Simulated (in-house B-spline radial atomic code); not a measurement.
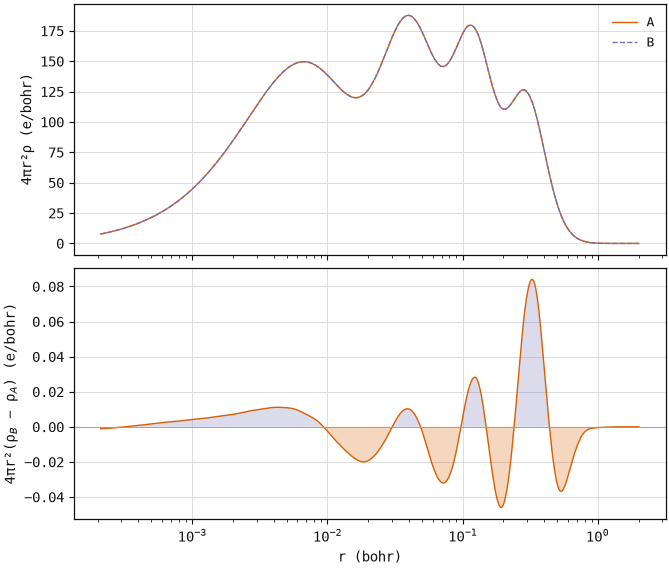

The Am³⁴⁺ ion in [Kr] 4d10 4f14 5s1 (high spin) was computed by two methods: B3LYP; PBE0. Both runs are scalar-relativistic, spin-polarised and spherical. Computed with an in-house B-spline radial code.

The plot shows both radial densities and the radial density of run B less that of run A; on the logarithmic r axis, areas aren't charges.

A is B3LYP and B is PBE0.

> Where does the charge move between the methods?

B holds 0.011 electrons more than A where the difference is positive (most at r = 0.33 bohr) and as many fewer where it is negative (most at r = 0.19 bohr), out of 61 electrons.

Time and hardware: two timed runs behind this took 0.48 s of wall time each, on one thread (processor not recorded).
